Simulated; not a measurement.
# Ru/BeO/Ir: conductance for both polarities, part 5 of 7

Wanted: the change of resistance of Ru/BeO/Ir with the barrier's polarity. The lower electrode is Ru hcp(0001), the upper one Ir fcc(111); the barrier is BeO wurtzite(0001) (whole bilayers). In the first transport cell, after relaxation, the nearest pair of electrode and barrier is Ru–O at 2.14 Å, along the normal, at the lower face and Ir–Be at 2.51 Å, along the normal, at the upper one. All share a net of side 2.71 Å, which strains the lower electrode by -0.4 %, the upper one by -1.0 % and the barrier by +0.0 %, against typed lattice constants near PBE's. The first steps treat the bulk electrodes alone.

PBE DFT, plane waves, PAW files (the session's first sound run).

So far, transmission at the Fermi level (a spin, zone mean): step 5 (T(E) of the junction, polarity O face on the lower electrode, gap between the …) 6.2e-5; step 6 (conductance, polarity O face on the lower electrode, gap between the electrodes …) 5.1e-5. Also channels of the lower lead: step 5 1.41; step 6 1.34.

## Step 7: Relaxing the interfaces, polarity Be face on the lower electrode

This step: PBE DFT, plane waves, PAW files.

System of this step: Ru/BeO/Ir. The cell holds 16 atoms: 4 Ru, 4 Be, 4 O and 4 Ir. Cell: a = 2.710 Å, b = 2.710 Å, c = 40.931 Å, α = 90.0°, β = 90.0°, γ = 120.0°. Vacuum lies along c.

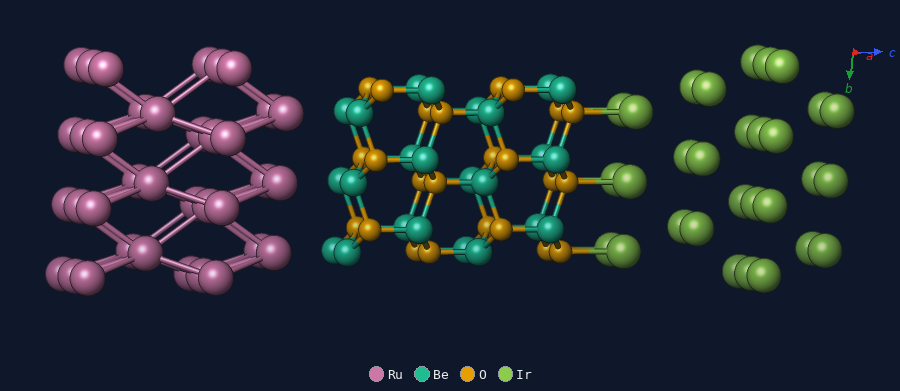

The cell of this step (ruthenium pink, beryllium teal, oxygen orange, iridium green). Bonds to atoms that aren't drawn are left out. 2×3×1 cells are drawn. Some periodic images of atoms are drawn too.

The new interface needs a relaxation of its own, since bond lengths at the faces set the dipole and the overlap. A short slab in vacuum serves: only the barrier and the layers next to it are taken over, and later cells can add or drop layers in the barrier's middle. The dipole correction removes the field that unlike faces would set up across the vacuum.

Contents of input.yaml:

```yaml
crystal:
  lattice:
    - [2.71, 0.0, 0.0]
    - [-1.355, 2.3469288443, 0.0]
    - [0.0, 0.0, 40.9312408827]
  atoms:
    - { symbol: Ru, position: [0.0, 0.0, 0.1954497305] }
    - { symbol: Ru, position: [0.33333333, 0.66666667, 0.2479895552] }
    - { symbol: Ru, position: [0.0, 0.0, 0.3005293799] }
    - { symbol: Ru, position: [0.33333333, 0.66666667, 0.3530692046] }
    - { symbol: Be, position: [0.33333333, 0.66666667, 0.4134143089] }
    - { symbol: O, position: [0.66666667, 0.33333333, 0.4266364832] }
    - { symbol: Be, position: [0.66666667, 0.33333333, 0.4671629848] }
    - { symbol: O, position: [0.33333333, 0.66666667, 0.4803851591] }
    - { symbol: Be, position: [0.33333333, 0.66666667, 0.5209116607] }
    - { symbol: O, position: [0.66666667, 0.33333333, 0.5341338349] }
    - { symbol: Be, position: [0.66666667, 0.33333333, 0.5746603366] }
    - { symbol: O, position: [0.33333333, 0.66666667, 0.5878825108] }
    - { symbol: Ir, position: [0.33333333, 0.66666667, 0.6396766894] }
    - { symbol: Ir, position: [0.66666667, 0.33333333, 0.6946345494] }
    - { symbol: Ir, position: [0.0, 0.0, 0.7495924095] }
    - { symbol: Ir, position: [0.33333333, 0.66666667, 0.8045502695] }
kpoints:
  mp_grid: { grid: [12, 12, 1] }
scf:
  occupations: { method: fermi_dirac, width: 0.1 }
  max_iter: 150
hamiltonian:
  xc: pbe
efield:
  axis: 3
  dipole_correction: true
relax:
  f_tol: 0.04
  max_steps: 90
output:
  forces: true
```

Command:

```console
> dft run input.yaml --threads 4 --pin off --max-ram 12288MiB --backend cpu --events-out ev --progress --plain --runs-dir out
```

Numbers of over 12 decimals in the logs are rounded to 6 here.

The log of the run:

```text
[...]
Crystal: 16 atoms, lattice volume = 260.330 Å³
Basis set: ecut = 420 eV, 5147 PW (Γ), exchange–correlation on 40×40×576 points (8 copies of the dense FFT grid, shifted against one another)
Bands: 99, of which v1, the nominal top of the filled ones, is band 82 counted from 1 (81 counted from 0)
Symmetry: 6 space group operations
[...]
k-points: 19 of 144 (time reversal used)
[...]
SCF iter   1: F=—  HF=-73907.577016 eV  |F-HF|=—  |Δ(HF+E_count)|=         —  Δρ=7.24e-2  dr2=1.62e3  ethr=1.77e-3  p=0.041 e·Å  D=2.87e-2 V/Å  ΔV_dip=-1.17 eV  dr2_dipole=2.01e3  V_vac-E_F(+/−)=4.57/5.74 eV  ⟨swp⟩=7.8  Hψ=8466  notcnv=0  defer=20
[...]
SCF iter   8: F=-73904.328308 eV  HF=-73904.328323 eV  |F-HF|=1.49e-5  |Δ(HF+E_count)|=   1.78e-6  Δρ=4.25e-5  dr2=1.60e-5  ethr=2.44e-8  p=-0.015 e·Å  D=-1.02e-2 V/Å  ΔV_dip=0.42 eV  dr2_dipole=4.00e-6  V_vac-E_F(+/−)=5.56/5.15 eV  ⟨swp⟩=3.7  Hψ=7315  notcnv=0
SCF 1 converged in 8 iterations: F = -73904.328308 eV  dr2 = 1.60e-5
[...]
relax step   1: F+E_penalty+E_count = -73904.32830787 eV  Δ(F+E_penalty+E_count) = +0.000e0 eV  max|allowed force component| = 9.039e-1 eV/Å  Δτ_max = 0.0000 Å  (8 SCF iters, dr2 threshold 4.00e-5 eV, accepted)
[...]
SCF iter   7: F=-73904.351435 eV  HF=-73904.351473 eV  |F-HF|=3.76e-5  |Δ(HF+E_count)|=   5.33e-6  Δρ=7.37e-5  dr2=4.24e-5  ethr=3.11e-8  p=-0.016 e·Å  D=-1.12e-2 V/Å  ΔV_dip=0.46 eV  dr2_dipole=1.10e-5  V_vac-E_F(+/−)=5.52/5.07 eV  ⟨swp⟩=3.8  Hψ=7625  notcnv=0
SCF 2 converged in 7 iterations: F = -73904.351435 eV  dr2 = 4.24e-5
relax step   2: F+E_penalty+E_count = -73904.35143497 eV  Δ(F+E_penalty+E_count) = -2.313e-2 eV  max|allowed force component| = 8.999e-1 eV/Å  Δτ_max = 0.1936 Å  (7 SCF iters, dr2 threshold 5.11e-5 eV, accepted)
[...]
SCF iter   6: F=-73904.425402 eV  HF=-73904.425416 eV  |F-HF|=1.44e-5  |Δ(HF+E_count)|=   4.42e-5  Δρ=4.69e-5  dr2=1.96e-5  ethr=3.09e-8  p=-0.016 e·Å  D=-1.11e-2 V/Å  ΔV_dip=0.46 eV  dr2_dipole=4.12e-8  V_vac-E_F(+/−)=5.55/5.09 eV  ⟨swp⟩=4.1  Hψ=8888  notcnv=0
SCF 3 converged in 6 iterations: F = -73904.425402 eV  dr2 = 1.96e-5
relax step   3: F+E_penalty+E_count = -73904.42540198 eV  Δ(F+E_penalty+E_count) = -7.397e-2 eV  max|allowed force component| = 3.072e-1 eV/Å  Δτ_max = 0.1127 Å  (6 SCF iters, dr2 threshold 5.06e-5 eV, accepted)
[...]
relax step   4: F+E_penalty+E_count = -73904.43860075 eV  Δ(F+E_penalty+E_count) = -1.320e-2 eV  max|allowed force component| = 7.105e-2 eV/Å  Δτ_max = 0.0225 Å  (7 SCF iters, dr2 threshold 1.10e-5 eV, accepted)
[...]
relax step   5: F+E_penalty+E_count = -73904.43893425 eV  Δ(F+E_penalty+E_count) = -3.335e-4 eV  max|allowed force component| = 1.020e-1 eV/Å  Δτ_max = 0.0145 Å  (9 SCF iters, accepted)
SCF iter   1: F=—  HF=-73904.438985 eV  |F-HF|=—  |Δ(HF+E_count)|=         —  Δρ=7.17e-4  dr2=7.90e-3  ethr=2.77e-4  p=-0.016 e·Å  D=-1.12e-2 V/Å  ΔV_dip=0.46 eV  dr2_dipole=1.08e-3  V_vac-E_F(+/−)=5.54/5.09 eV  ⟨swp⟩=2.2  Hψ=2479  notcnv=0  defer=41
[...]
SCF iter   7: F=-73904.439437 eV  HF=-73904.439437 eV  |F-HF|=5.38e-10  |Δ(HF+E_count)|=   1.16e-7  Δρ=1.40e-6  dr2=1.04e-8  ethr=6.10e-11  p=-0.016 e·Å  D=-1.11e-2 V/Å  ΔV_dip=0.46 eV  dr2_dipole=3.05e-9  V_vac-E_F(+/−)=5.54/5.09 eV  ⟨swp⟩=4.9  Hψ=6613  notcnv=0
SCF 6 converged in 7 iterations: F = -73904.439437 eV  dr2 = 1.04e-8
relax step   6: F+E_penalty+E_count = -73904.43943732 eV  Δ(F+E_penalty+E_count) = -5.031e-4 eV  max|allowed force component| = 2.469e-2 eV/Å  Δτ_max = 0.0071 Å  (7 SCF iters, accepted)
SCF converged after 7 iterations
Free energy (F): -73904.439437 eV
[...]
Internal energy: -73904.127885 eV  (E = F + TS)
E sigma→0 (E₀):  -73904.283661 eV
Entropy (-TS):   -0.311553 eV (-19.472 meV/atom)
Fermi energy:    10.550769 eV
Dipole field:    D = -0.011212 V/Å  (p = -0.016130 e·Å, saw-weighted, corrected)
Work function:   Φ+ = 5.5455 eV   Φ− = 5.0865 eV
[...]
--- Forces (eV/Å), atoms counted from 1 ---
  atom   1  Ru    -0.00000000     0.00000000     0.00178112
  atom   2  Ru     0.00000000    -0.00000000    -0.00221807
  atom   3  Ru     0.00000000     0.00000000     0.00468307
  atom   4  Ru     0.00000000    -0.00000000     0.00333131
  atom   5  Be     0.00000000    -0.00000000     0.01310122
  atom   6  O      0.00000000    -0.00000000    -0.02468768
  atom   7  Be     0.00000000     0.00000000    -0.00436378
  atom   8  O      0.00000000     0.00000000     0.01373065
  atom   9  Be     0.00000000    -0.00000000    -0.01397794
  atom  10  O      0.00000000    -0.00000000    -0.00029261
  atom  11  Be     0.00000000     0.00000000     0.00167211
  atom  12  O      0.00000000     0.00000000     0.01027282
  atom  13  Ir     0.00000000     0.00000000     0.00171822
  atom  14  Ir     0.00000000    -0.00000000    -0.00202019
  atom  15  Ir     0.00000000    -0.00000000    -0.00152538
  atom  16  Ir     0.00000000    -0.00000000    -0.00119179
  max |Σ_I F_I| component: 1.31e-5 eV/Å
--- Relaxed structure (6 steps of the walk, 6 accepted, 0 SCFs on fresh bases) ---
  F+E_penalty+E_count = -73904.43943732 eV   max|allowed force component| = 2.469e-2 eV/Å
  atoms:
    - { symbol: Ru, position: [1.1564823207644573e-17, -4.85722573273506e-17, 0.194928] }
    - { symbol: Ru, position: [0.333333, 0.666667, 0.246008] }
    - { symbol: Ru, position: [1.1564823207644573e-17, -4.85722573273506e-17, 0.298390] }
    - { symbol: Ru, position: [0.333333, 0.666667, 0.350007] }
    - { symbol: Be, position: [0.333333, 0.666667, 0.414600] }
    - { symbol: O, position: [0.666667, 0.333333, 0.427131] }
    - { symbol: Be, position: [0.666667, 0.333333, 0.468565] }
    - { symbol: O, position: [0.333333, 0.666667, 0.481064] }
    - { symbol: Be, position: [0.333333, 0.666667, 0.522378] }
    - { symbol: O, position: [0.666667, 0.333333, 0.534883] }
    - { symbol: Be, position: [0.666667, 0.333333, 0.576418] }
    - { symbol: O, position: [0.333333, 0.666667, 0.587877] }
    - { symbol: Ir, position: [0.333333, 0.666667, 0.641131] }
    - { symbol: Ir, position: [0.666667, 0.333333, 0.694638] }
    - { symbol: Ir, position: [1.1564823207644573e-17, -4.85722573273506e-17, 0.749363] }
    - { symbol: Ir, position: [0.333333, 0.666667, 0.803298] }
```

Run time: 64 s. Hardware: 4 threads of Arm Neoverse V1, shared host; peak memory 1.1 GiB.

The steps of the relaxation:

| step | energy less that of the first step (eV) | largest force component (eV/Å) |
| --- | --- | --- |
| 1 | 0.0000 | 0.9039 |
| 2 | -0.0231 | 0.8999 |
| 3 | -0.0971 | 0.3072 |
| 4 | -0.1103 | 0.0711 |
| 5 | -0.1106 | 0.1020 |
| 6 | -0.1111 | 0.0247 |

Forces are held to the 6 operations that the run works with; a distortion that breaks them can't arise in this run.

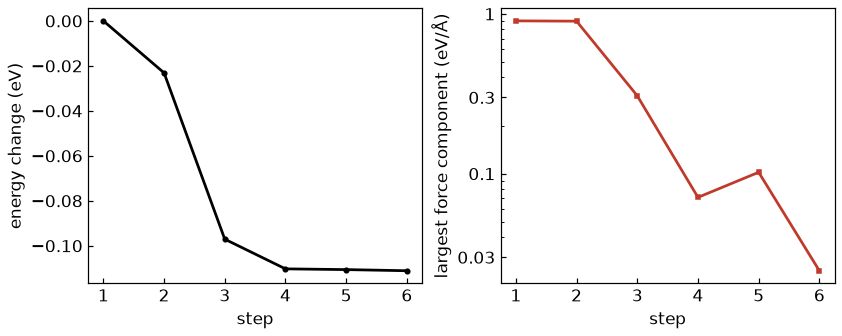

Energy and largest force along the relaxation.

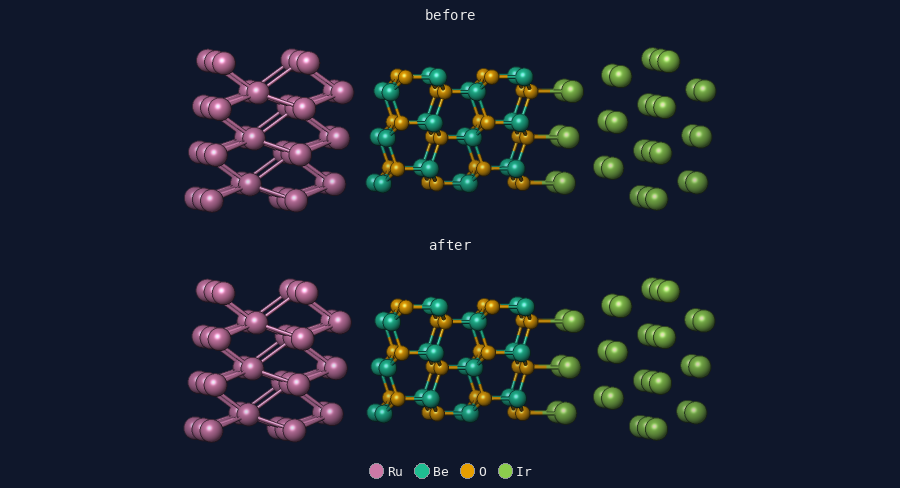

The structure before and after the relaxation, drawn at the same scale. Bonds to atoms that aren't drawn are left out.

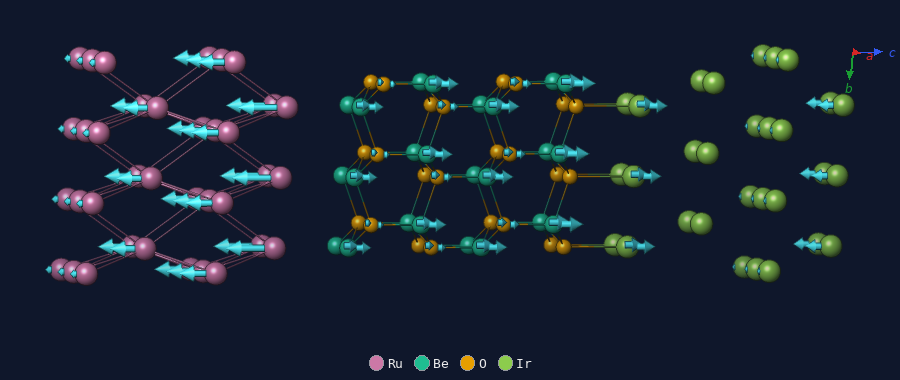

Displacements in the relaxation, exaggerated; the longest in the cell stands for 0.13 Å. Bonds to atoms that aren't drawn are left out. 2×3×1 cells are drawn. Some periodic images of atoms are drawn too.

The atoms that moved most (Å):

| atom | dx | dy | dz | length |
| --- | --- | --- | --- | --- |
| Ru4 | 0.000 | 0.000 | -0.125 | 0.125 |
| Ru3 | 0.000 | 0.000 | -0.088 | 0.088 |
| Ru2 | 0.000 | 0.000 | -0.081 | 0.081 |
| Be11 | 0.000 | 0.000 | 0.072 | 0.072 |
| Be9 | 0.000 | 0.000 | 0.060 | 0.060 |
| Ir13 | 0.000 | 0.000 | 0.060 | 0.060 |
| Be7 | 0.000 | 0.000 | 0.057 | 0.057 |
| Ir16 | 0.000 | 0.000 | -0.051 | 0.051 |

This step gave:

| Property | Result |
| --- | --- |
| free energy | -73904.4394 eV |
| Fermi energy | 10.55 eV |
| work function, upper face | 5.545 eV |
| work function, lower face | 5.087 eV |
| dipole moment | -0.01613 e·Å |
| dipole field | -0.01121 V/Å |

The largest force component on a free atom ends at 0.025 eV/Å. The work functions of the outer faces are 5.09 and 5.55 eV.

(Continued in part 6 of 7.)

[Logs are printed without paths, hosts, clocks, repeated set-up lines and the standing remarks that a program may print on its own settings, such as how far it seeks lower states.]

[Hosts, paths, dates, database ids (printed as entryN), source tags and the programs' standing remarks are cut or masked in the printed files.]
